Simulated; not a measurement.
The calculation's input:

```
crystal:
  lattice:
    - [1.5988697418, 0.9231078758, 7.6714688]
    - [-1.5988697418, 0.9231078758, 7.6714688]
    - [0.0, -1.8462157517, 7.6714688]
  atoms:
    - { symbol: Zr, position: [0.0, 0.0, 0.0] }
    - { symbol: Ta, position: [0.219748, 0.219748, 0.219748] }
    - { symbol: Ta, position: [0.780252, 0.780252, 0.780252] }
    - { symbol: C, position: [0.396449, 0.396449, 0.396449] }
    - { symbol: C, position: [0.603551, 0.603551, 0.603551] }
basis:
  ecutwfc: 500
kpoints:
  mp_grid: { grid: [12, 12, 12] }
  band_path:
    path:
      - [[0.0, 0.0, 0.0], [0.5, 0.5, 0.5], [0.82368046, 0.17631954, 0.5]]
      - [[0.5, -0.17631954, 0.17631954], [0.5, 0.0, 0.0], [0.0, 0.0, 0.0], [0.33815977, -0.33815977, 0.0]]
      - [[0.66184023, 0.0, 0.33815977], [0.5, 0.0, 0.5], [0.0, 0.0, 0.0]]
    npoints: 14
hamiltonian:
  xc: r2scan
scf:
  occupations: { method: gaussian, width: 0.1 }
  n_extra_bands: 12
output:
  forces: true
  stress: true
  eigenvalues: true
  populations: true
  dos: { projected: true, de: 0.02, nscf_kmesh: { grid: [15, 15, 15] } }
  bader: true
  write_density: true
  write_potential: true
  elf: true
  volumetric_format: npy
```

Command:

```sh
dft run input.yaml --threads 1 --pin off --max-ram 3072MiB --backend cpu --events-out ev --progress --plain --runs-dir out
```

Below, planes, directions and counts refer to the conventional cell (a = 3.20 Å, b = 3.20 Å, c = 23.01 Å, α = 90.00°, β = 90.00°, γ = 120.00°).

Space group R-3m; a structure generated by program, which may or may not match a known phase.

All numbers below come from DFT r2SCAN, scalar-relativistic, plane waves, PAW.

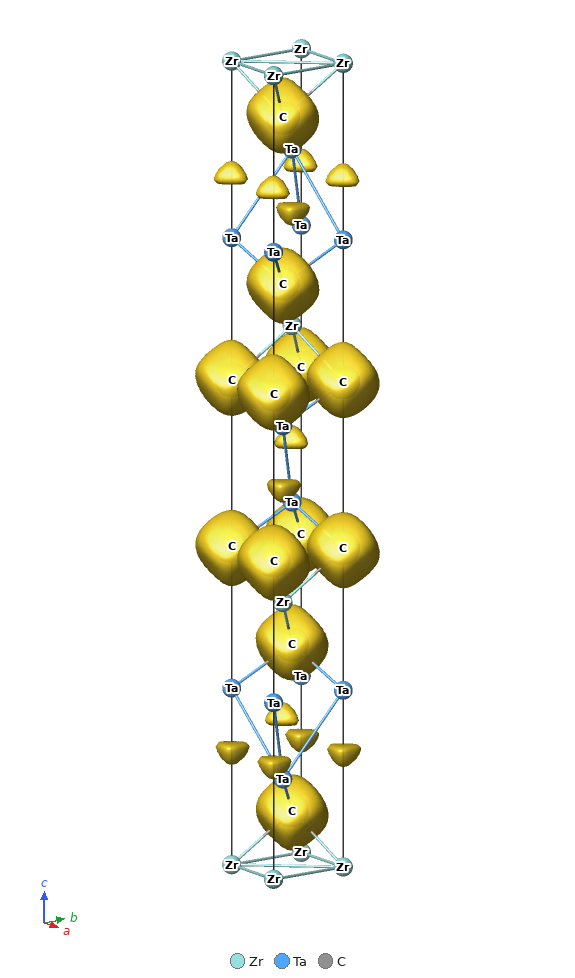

ZrTa2C2. Isosurface of the ELF at 0.65 (yellow), seen slightly off an axis. Core shells and regions of very low density are left out. Sticks mark near contacts.

In a PAW calculation such maps are meaningful between the atoms, not at the nuclei.

Describe the localisation domains.

Answer. The ELF exceeds this value in six regions wrapped around C (the valence shell of each) and six pockets between the atoms, centred on no nucleus (multi-centre or interstitial), counted in one cell of 15 atoms. Regions shared between cells count once.

Values along some short contacts:
Ta–C (2.18 Å): the ELF peaks at about 0.80 in the valence shell of C, 0.7 Å from its nucleus, and is about 0.30 at the midpoint. Zr–C (2.35 Å): the ELF peaks at about 0.75 in the valence shell of C, 0.7 Å from its nucleus, and is about 0.20 at the midpoint: no shared electron pair shows on this line.

Timing: the r2SCAN single point behind this (5 atoms in its input) took 2.9 min on one thread of Arm Neoverse V2, with a peak memory of 0.97 GiB. The host was shared, so the time is rough. The program was a development build.
